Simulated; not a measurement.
## Ionisation potential and electron affinity of Ge7H (hydrogen-terminated (111) film, 14 layers)

Wanted: ionisation potential and electron affinity of Ge7H (hydrogen-terminated (111) film, 14 layers) from density functionals and G0W0.

Calculated with an electronic-structure code; density functionals and G0W0, plane waves, PAW, Coulomb interaction cut off across the vacuum.

### 1. The structure

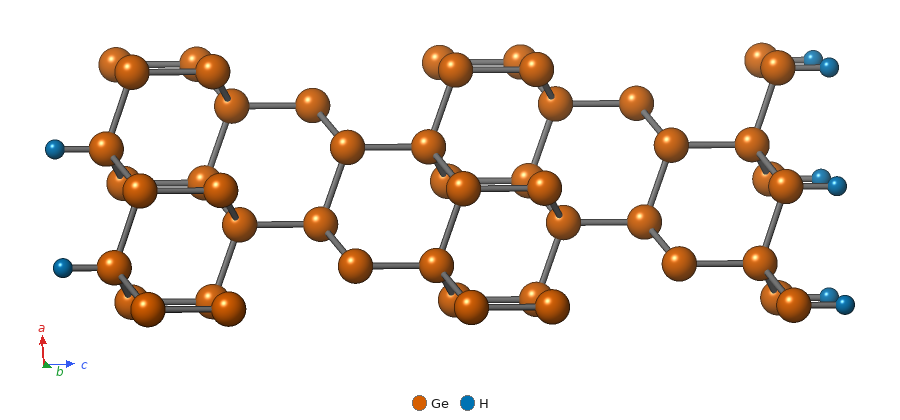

Start, viewed from the side, with the c axis across the page; germanium orange, hydrogen blue. 2×1×1 cells are drawn. Some periodic images of atoms are drawn too.

The cell holds 16 atoms: 14 Ge and 2 H. Cell: a = 4.001 Å, b = 4.001 Å, c = 70.100 Å, α = 90.0°, β = 90.0°, γ = 120.0°. It derives from Ge. Vacuum lies along c.

Structure file:

```cif
data_structure
_symmetry_space_group_name_H-M 'P 1'
_symmetry_Int_Tables_number 1
_cell_length_a 4.0008
_cell_length_b 4.0008
_cell_length_c 70.1000
_cell_angle_alpha 90.000
_cell_angle_beta 90.000
_cell_angle_gamma 120.000
_cell_volume 971.73
loop_
_atom_site_label
_atom_site_type_symbol
_atom_site_fract_x
_atom_site_fract_y
_atom_site_fract_z
_atom_site_occupancy
Ge1 Ge 0.33333 0.66667 0.35480 1
Ge2 Ge 0.00000 0.00000 0.36596 1
Ge3 Ge 0.00000 0.00000 0.40083 1
Ge4 Ge 0.66667 0.33333 0.41250 1
Ge5 Ge 0.66667 0.33333 0.44749 1
Ge6 Ge 0.33333 0.66667 0.45916 1
Ge7 Ge 0.33333 0.66667 0.49416 1
Ge8 Ge 0.00000 0.00000 0.50584 1
Ge9 Ge 0.00000 0.00000 0.54084 1
Ge10 Ge 0.66667 0.33333 0.55251 1
Ge11 Ge 0.66667 0.33333 0.58750 1
Ge12 Ge 0.33333 0.66667 0.59917 1
Ge13 Ge 0.33333 0.66667 0.63404 1
Ge14 Ge 0.00000 0.00000 0.64520 1
H15 H 0.33333 0.66667 0.33265 1
H16 H 0.00000 0.00000 0.66735 1
```

The structure was relaxed with PBEsol (ions only). The runs that relaxed it are not among those shown. The Coulomb interaction is cut off across the vacuum.

### 2. PBEsol, 6×6×1 mesh

Levels along a band path, at the cheap level, show where the edges lie and whether the meshes to come will hold them.

This step: DFT, PBEsol, plane waves, PAW; PAW set soft_1.

File input.yaml:

```yaml
crystal:
  lattice:
    - [4.000810168, 0.0, 0.0]
    - [-2.000405084, 3.4648032412, 0.0]
    - [0.0, 0.0, 70.1]
  atoms:
    - { symbol: Ge, position: [0.3333333333, 0.6666666667, 0.3548034974] }
    - { symbol: Ge, position: [0.0, 0.0, 0.3659580372] }
    - { symbol: Ge, position: [0.0, 0.0, 0.4008319631] }
    - { symbol: Ge, position: [0.6666666667, 0.3333333333, 0.4125004126] }
    - { symbol: Ge, position: [0.6666666667, 0.3333333333, 0.4474867353] }
    - { symbol: Ge, position: [0.3333333333, 0.6666666667, 0.4591571003] }
    - { symbol: Ge, position: [0.3333333333, 0.6666666667, 0.4941634775] }
    - { symbol: Ge, position: [0.0, 0.0, 0.5058365225] }
    - { symbol: Ge, position: [0.0, 0.0, 0.5408428997] }
    - { symbol: Ge, position: [0.6666666667, 0.3333333333, 0.5525132647] }
    - { symbol: Ge, position: [0.6666666667, 0.3333333333, 0.5874995874] }
    - { symbol: Ge, position: [0.3333333333, 0.6666666667, 0.5991680369] }
    - { symbol: Ge, position: [0.3333333333, 0.6666666667, 0.6340419628] }
    - { symbol: Ge, position: [0.0, 0.0, 0.6451965026] }
    - { symbol: H, position: [0.3333333333, 0.6666666667, 0.3326506623] }
    - { symbol: H, position: [0.0, 0.0, 0.6673493377] }
  periodic: [true, true, false]
kpoints:
  mp_grid: { grid: [6, 6, 1] }
  band_path:
    path:
      - [0, 0, 0]
      - [0.5, 0, 0]
      - [0.3333333333333, 0.3333333333333, 0]
      - [0, 0, 0]
    npoints: 10
hamiltonian:
  xc: pbesol
  pseudopotentials: { kind: paw, paw: { folder: soft_1 }, xc_functional: pbe }
scf:
  occupations: { method: fermi_dirac, width: 0.02 }
  n_extra_bands: 9
output:
  eigenvalues: true
  forces: true
  stress: true
  write_density: true
  write_potential: true
  elf: true
  volumetric_format: npy
```

Run with:

```sh
$ dft run input.yaml --threads 3 --pin off --max-ram 92160MiB --backend cuda --events-out ev --progress --plain --runs-dir out --devices 1 --max-vram 13GiB
```

Numbers of over 12 decimals in the logs are rounded to 6 here.

Log:

```text
scf.n_extra_bands = 9 over 99 filled bands (N_el = 198.0): the run solves 108 bands
GPUs: using 1 of 1 available (devices: 1).
Engine: dft, x86_64-unknown-linux-gnu
Pseudopotentials: kind: paw
Pseudopotential: Ge, paw, valence charge 14, recommended cutoff 420 eV (normal), soft_1/Ge.paw
Pseudopotential: H, paw, valence charge 1, recommended cutoff 420 eV (normal), soft_1/H.paw
Functional definition: PBEsol
  exchange = pbesol_x
  correlation = pbesol_c
device memory: the entry about to start is reckoned to put 7.9 GiB on a device that reports 57.4 GiB free (of which the cap on the GPU budget leaves the run 13.0 GiB)
GPU FFT provider: cuFFT
GPU libraries: cuBLAS 13.8.2, cuFFT 12.4.0, cuSOLVER 12.3.4
Crystal: 16 atoms, lattice volume = 971.728 Å³
Basis set: ecut = 420 eV, 19147 PW (Γ), exchange–correlation on 54×54×960 points (8 copies of the dense FFT grid, shifted against one another)
Bands: 108, of which v1, the nominal top of the filled ones, is band 99 counted from 1 (98 counted from 0)
Symmetry: 12 space group operations
Space group: P-3m1 (ITA 164), of the structure as read, at distance tolerance 9.9e-5 Å
k-points: 7 of 36
Non-local potential: Ge, projectors of the file, l = 0: 2, l = 1: 2, l = 2: 3, l = 3: 1
Non-local potential: H, projectors of the file, l = 0: 2, l = 1: 1
PAW form: soft (Blöchl's): semilocal exchange-correlation on the pseudo side does not see the compensation charge
PAW frozen core: Ge, regenerated for the run's functional, and the local potential with it (the file was generated under x = pbe(κ = 0.804, μ = 0.219515), c = pbe(β = 0.066725))
PAW one-centre angular grid: Ge, 590 points (default); XC on 64 Gauss nodes
PAW one-centre angular grid: H, 110 points (default); XC on 64 Gauss nodes
Initial density: superposition of atomic densities (neutral atoms: chi_scale 0, normalization atom)
Initial wavefunctions: pseudopotential atomic-orbital guess
GPU buffer pool allocated for 349920 grid points (all kernels)
GPU transforms: local potential and band sums: pruned to the plane-wave sphere, on 27×27×480
Functional: x = pbesol(κ = 0.804, μ = 0.123457), c = pbesol(β = 0.046)
iter 1 solved again at ethr=2.28e-3 eV; its pass at ethr=3.10e-3 eV (dr2=4.52e0 eV) is discarded
SCF iter   1: F=—  HF=-59580.562036 eV  |F-HF|=—  |Δ(HF+E_count)|=         —  Δρ=2.37e-2  dr2=4.46e0  ethr=2.28e-3  ⟨swp⟩=1.4  Hψ=4363  notcnv=0
preconditioner: auto → Resta (q_TF=auto, 2.093 Å⁻¹)  ε∞=1.6  [insulator: Δε(μ)=0.318 eV  Ē_g=20.944 eV  σ=0.020 eV  W_gap=1.00  n_scr=184 (ndim 8)  ℏωp=16.8 eV  f_vac=0.644  D(μ)=0.00/eV (n_scr^D=0)  ε∞_Penn≈1.6  vacuum switching on, ρ_ref=3.2e-2 e/Å³]
SCF iter   2: F=—  HF=-59579.806562 eV  |F-HF|=—  |Δ(HF+E_count)|=   7.55e-1  Δρ=1.17e-2  dr2=1.11e0  ethr=2.25e-3  ⟨swp⟩=2.6  Hψ=1004  notcnv=0
SCF iter   3: F=—  HF=-59580.015160 eV  |F-HF|=—  |Δ(HF+E_count)|=   2.09e-1  Δρ=3.83e-3  dr2=5.91e0  ethr=5.59e-4  ⟨swp⟩=4.3  Hψ=1761  notcnv=0  defer=16  recentre
SCF iter   4: F=—  HF=-59579.612762 eV  |F-HF|=—  |Δ(HF+E_count)|=   4.02e-1  Δρ=1.53e-3  dr2=1.11e-1  ethr=5.59e-4  ⟨swp⟩=3.6  Hψ=1244  notcnv=0  defer=17
SCF iter   5: F=—  HF=-59579.605321 eV  |F-HF|=—  |Δ(HF+E_count)|=   7.44e-3  Δρ=9.31e-4  dr2=1.01e-2  ethr=5.62e-5  ⟨swp⟩=3.6  Hψ=1155  notcnv=0  defer=19
SCF iter   6: F=—  HF=-59579.605764 eV  |F-HF|=—  |Δ(HF+E_count)|=   4.43e-4  Δρ=4.02e-4  dr2=1.22e-3  ethr=5.10e-6  ⟨swp⟩=2.9  Hψ=1042  notcnv=0  defer=19
SCF iter   7: F=—  HF=-59579.606133 eV  |F-HF|=—  |Δ(HF+E_count)|=   3.70e-4  Δρ=1.23e-4  dr2=3.33e-4  ethr=6.17e-7  ⟨swp⟩=3.0  Hψ=1193  notcnv=0  defer=19
SCF iter   8: F=—  HF=-59579.605944 eV  |F-HF|=—  |Δ(HF+E_count)|=   1.90e-4  Δρ=3.49e-5  dr2=3.49e-5  ethr=1.68e-7  ⟨swp⟩=2.9  Hψ=1298  notcnv=0  defer=19
SCF iter   9: F=—  HF=-59579.606272 eV  |F-HF|=—  |Δ(HF+E_count)|=   3.29e-4  Δρ=1.43e-5  dr2=1.41e-6  ethr=1.76e-8  ⟨swp⟩=2.4  Hψ=978  notcnv=0  defer=19
SCF iter  10: F=—  HF=-59579.606274 eV  |F-HF|=—  |Δ(HF+E_count)|=   1.45e-6  Δρ=2.19e-6  dr2=3.60e-7  ethr=7.13e-10  ⟨swp⟩=3.6  Hψ=1519  notcnv=0  defer=19
SCF iter  11: F=-59579.606274 eV  HF=-59579.606274 eV  |F-HF|=2.42e-8  |Δ(HF+E_count)|=   1.67e-8  Δρ=7.33e-7  dr2=2.83e-8  ethr=5.05e-11  ⟨swp⟩=21.6  Hψ=7360  notcnv=0
SCF 1 converged in 11 iterations: F = -59579.606274 eV  dr2 = 2.83e-8
  Residual-converged pass: ⟨swp⟩=1.1  Hψ=785  notcnv=0  max |occ|·‖R‖ = 7.1e-9 eV (tolerance 1.0e-8 eV)  dr2=2.83e-8  dr2_onsite=1.01e-8  max |Δocc| = 1.2e-14
[...]
device memory: the entry about to start is reckoned to put 6.2 GiB on a device that reports 64.3 GiB free (of which the cap on the GPU budget leaves the run 13.0 GiB)
NSCF: frozen V_eff on 31 k-points
WARN: The output density's exchange-correlation potential varies sharply where the density is thin. Do not read a vacuum level from v_tot or v_xc, or from such a field of the output density. On a cell that repeats whose density bears no net charge and no dipole along the vacuum's axis use v_es (v_loc + v_h of the components); under efield.dipole_correction with no amplitude use v_es + v_field, which holds any externa [...]
SCF converged after 11 iterations
Free energy (F): -59579.606274 eV
Harris-Foulkes:  -59579.606274 eV  (|F-HF|=2.42e-8)
Internal energy: -59579.606204 eV  (E = F + TS)
E sigma→0 (E₀):  -59579.606239 eV
Entropy (-TS):   -0.000070 eV (-0.004 meV/atom)
Fermi energy:    -4.107754 eV
--- Per-component energies (eV) ---
  E_band       = -4605.958191
  E_kinetic    = 1326.197921
  E_local      = -2558379.360606  (includes V_loc(G=0)·N_el)
  E_nonlocal   = 3076.810618
  E_hartree    = 1277198.419749
  E_xc         = -1011.280255
  E_vxc        = -933.156821  (∫ρ·V_xc dr)
  E_paw        = -27619.452602  (= ΣΔE_a)
  E_vpaw       = -4093.479121  (= ΣTr[D̂ρ^β])
  E_aug_tail   = -0.001516  (compensation charges beyond the density's cutoff)
  E_ewald      = 1245816.209358
  E_core_change = 12.851129  (= ΣΔE_core)
  E_smearing   = -0.000070  (= −TS)
  E_closure    = 0.000000  (closes the sum)
  Σ components = -59579.606274   (vs F -59579.606274, Δ=0.00e0)
--- Forces (eV/Å), atoms counted from 1 ---
  atom   1  Ge     0.00000000     0.00000000     0.00241252
  atom   2  Ge     0.00000000    -0.00000000     0.00379204
  atom   3  Ge     0.00000000     0.00000000    -0.00169350
  atom   4  Ge     0.00000000    -0.00000000    -0.00082610
  atom   5  Ge     0.00000000     0.00000000     0.00163764
  atom   6  Ge     0.00000000    -0.00000000    -0.00452727
  atom   7  Ge     0.00000000     0.00000000     0.00466061
  atom   8  Ge     0.00000000    -0.00000000    -0.00466061
  atom   9  Ge    -0.00000000     0.00000000     0.00452727
  atom  10  Ge     0.00000000    -0.00000000    -0.00163764
  atom  11  Ge     0.00000000     0.00000000     0.00082610
  atom  12  Ge     0.00000000    -0.00000000     0.00169350
  atom  13  Ge    -0.00000000     0.00000000    -0.00379204
  atom  14  Ge     0.00000000    -0.00000000    -0.00241252
  atom  15  H      0.00000000    -0.00000000    -0.00451834
  atom  16  H      0.00000000     0.00000000     0.00451834
  max |Σ_I F_I| component: 4.48e-18 eV/Å
--- 2D stress c σ (N/m, compression-positive) ---
        1.191164       0.000000       0.000000
        0.000000       1.191164       0.000000
        0.000000       0.000000       0.000000
  P = ½ c Tr σ = 1.1912 N/m
--- Band table (eV; the first three rows and the last of 7) ---
  k-point 0: bands = [... 95 lower, -4.4409, -4.4409, -4.2289, -4.2289, -4.0003, -3.9099, -3.8151, -3.7305, ... 5 higher]
  k-point 1: bands = [... 95 lower, -5.1988, -4.9459, -4.8926, -4.6670, -2.9731, -2.5806, -2.5671, -2.4940, ... 5 higher]
  k-point 2: bands = [... 95 lower, -5.9166, -5.6097, -5.5969, -5.3636, -3.4987, -3.4202, -3.1800, -2.9913, ... 5 higher]
  k-point 6: bands = [... 95 lower, -6.8828, -6.6078, -6.6078, -6.6009, -2.5471, -2.5124, -2.5124, -1.8926, ... 5 higher]
```

Wall time 13 s (1 × NVIDIA H100 80GB HBM3 (shared by 6 runs) with 3 threads of AMD EPYC 7R13 (Zen 3), shared host); peak memory 1.4 GiB.

In the SCF lines HF is the Harris–Foulkes energy and dr2 the Hartree energy of the density residual, in eV; the loop may stop once dr2 is under the threshold and the program's other checks hold. Hψ counts applications of the Hamiltonian.

Numbers from this step:

```
filled bands                    : 99
gap                             : 0.2285 eV
valence top at                  : Γ
conduction bottom at            : Γ
least direct gap                : 0.2285 eV
cell height                     : 70.1 Å
thickness between outer atoms   : 23.46 Å
ionisation potential (top face) : 4.229 eV
electron affinity (top face)    : 4.000 eV
```

The gap is direct, at Γ.

The planar mean of the electrostatic potential energy oscillates, so the rows of the table below give means over windows of 3.21 Å about each position, cut where the curve ends. Its maxima inside the range that stand out by 2 % of the span (Å: eV): -11.4: -1.96, -8.2: -2.25, -5.0: -2.23, -1.8: -2.32, 1.8: -2.32, 5.0: -2.23, 8.2: -2.25, 11.4: -1.96. Its minima: -11.7: -2.22, -9.9: -12.0, -6.4: -12.0, -3.2: -12.1, 0.0: -12.2, 3.2: -12.1, 6.4: -12.0, 9.9: -12.0, 11.7: -2.22.

The planar mean of the electrostatic potential energy by height above the sheet's middle; means over each step:

| height above the sheet's middle (Å) | planar mean of the electrostatic potential energy (eV) |
| --- | --- |
| -17.09 | 2.3e-4 |
| -13.88 | -0.0594 |
| -10.67 | -6.44 |
| -7.46 | -7.23 |
| -4.25 | -7.19 |
| -1.04 | -7.18 |
| 2.17 | -7.17 |
| 5.38 | -7.16 |
| 8.59 | -7.25 |
| 11.80 | -2.68 |
| 15.01 | -0.00172 |
| 18.22 | 2.1e-4 |

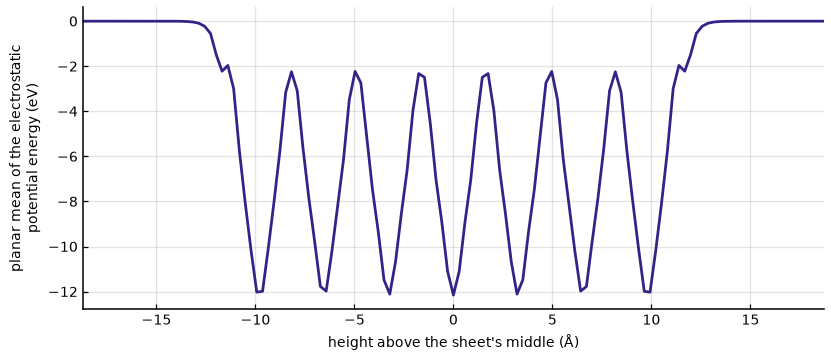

Planar mean of the electrostatic potential energy against height above the sheet's middle.

### 3. HSE06, 6×6×1 mesh

The screened hybrid is the usual rung above semilocal functionals: a quarter of exact exchange, cut off beyond a few ångström.

This step: DFT, HSE06, plane waves, PAW; PAW set soft_1.

Edit input.yaml of step 2 so:

```diff
@@ -26,13 +26,9 @@
   band_path:
-    path:
-      - [0, 0, 0]
-      - [0.5, 0, 0]
-      - [0.3333333333333, 0.3333333333333, 0]
-      - [0, 0, 0]
-    npoints: 10
+    path: [[0.0, 0.0, 0.0], [0.5, 0.0, 0.0], [0.3333333333, 0.3333333333, 0.0]]
+    npoints: 1
 hamiltonian:
-  xc: pbesol
-  pseudopotentials: { kind: paw, paw: { folder: soft_1 }, xc_functional: pbe }
+  xc: hse06
+  pseudopotentials: { kind: paw, paw: { folder: soft_1 } }
 scf:
-  occupations: { method: fermi_dirac, width: 0.02 }
+  occupations: { method: fixed }
   n_extra_bands: 9
@@ -40,7 +36 @@
   eigenvalues: true
-  forces: true
-  stress: true
-  write_density: true
-  write_potential: true
-  elf: true
-  volumetric_format: npy
```

Log:

```text
[...]
GPUs: using 1 of 1 available (devices: 1).
[...]
davidson cushion auto → on  (no smearing: the cushion is to keep the highest requested band from converging to the state above it; pin scf.eigensolver.cushion to override)
[...]
GPU FFT provider: cuFFT
GPU libraries: cuBLAS 13.8.2, cuFFT 12.4.0, cuSOLVER 12.3.4
Crystal: 16 atoms, lattice volume = 971.728 Å³
Basis set: ecut = 420 eV, 19147 PW (Γ)
Bands: 108, of which v1, the nominal top of the filled ones, is band 99 counted from 1 (98 counted from 0)
Symmetry: 12 space group operations
[...]
k-points: 7 of 36
[...]
GPU buffer pool allocated for 349920 grid points (all kernels)
[...]
SCF iter  11: F=-60160.809151 eV  HF=-60160.809156 eV  |F-HF|=4.47e-6  |Δ(HF+E_count)|=   2.63e-6  Δρ=9.08e-6  dr2=4.69e-6  ethr=2.61e-8  ⟨swp⟩=3.6  Hψ=1741  notcnv=0
SCF 1 stopped early in 11 iterations: F = -60160.809151 eV  dr2 = 4.69e-6
[...]
NSCF: frozen V_eff on 3 k-points
hybrid SCF converged: 2 outer / 12 inner (+11 warm-up), last move |dexx| = 1.18e-5 eV, tail = 3.74e-7 eV
Stability not checked: this state was not tested for a lower state beside it, because the functional holds exact exchange (a hybrid, or Hartree-Fock), whose exchange loop this test does not read (fock_operator; see scf.lower_state_search)
Free energy (F): -60173.392608 eV
Frozen-core exchange: fock
[...]
Internal energy: -60173.392608 eV  (E = F + TS)
E sigma→0 (E₀):  -60173.392608 eV
Fermi energy:    -4.573657 eV
[...]
--- Band table (eV; the first three rows and the last of 7) ---
  k-point 0: bands = [... 95 lower, -4.7962, -4.7962, -4.5737, -4.5737, -3.6478, -3.5532, -3.3978, -3.2966, ... 5 higher]
  k-point 1: bands = [... 95 lower, -5.6089, -5.3111, -5.2794, -5.0391, -2.5724, -2.2823, -2.2178, -2.1573, ... 5 higher]
  k-point 2: bands = [... 95 lower, -6.3948, -6.0483, -6.0326, -5.7973, -3.1856, -3.1242, -2.9042, -2.6867, ... 5 higher]
  k-point 6: bands = [... 95 lower, -7.4270, -7.1431, -7.1431, -7.1332, -2.2107, -2.1774, -2.1774, -1.5086, ... 5 higher]
  the weakly bound empty levels are not read free of the cell's end (exact_exchange)
```

The job ended after 3.2 min (1 × NVIDIA H100 80GB HBM3 (shared by 6 runs) with 3 threads; peak memory 3.7 GiB; 5 min of CPU time).

This step gave:

- gap: 0.9259 eV
- valence top at: Γ
- conduction bottom at: Γ
- least direct gap: 0.9259 eV
- cell height: 70.1 Å
- thickness between outer atoms: 23.46 Å
- ionisation potential (top face): 4.574 eV
- electron affinity (top face): 3.648 eV
- exact-exchange fraction: 0.25

The gap stands +0.70 eV against PBEsol.

(Part 1 of 2 ends here.)

[Paths, hosts, dates, memory and timing lines, banners, echoed tables and standing remarks are left out of the program output.]

[Logs are printed without paths, hosts, clocks, repeated set-up lines and the standing remarks that a program may print on its own settings, such as how far it seeks lower states.]

[Runs of the session that timed out or met a known fault of the program may be left out.]

[Cells called generated may have been cut or substituted from an entry of the Crystallography Open Database or the Materials Project.]

[Hosts, paths, dates, database ids (printed as entryN), source tags and the programs' standing remarks are cut or masked in the printed files.]
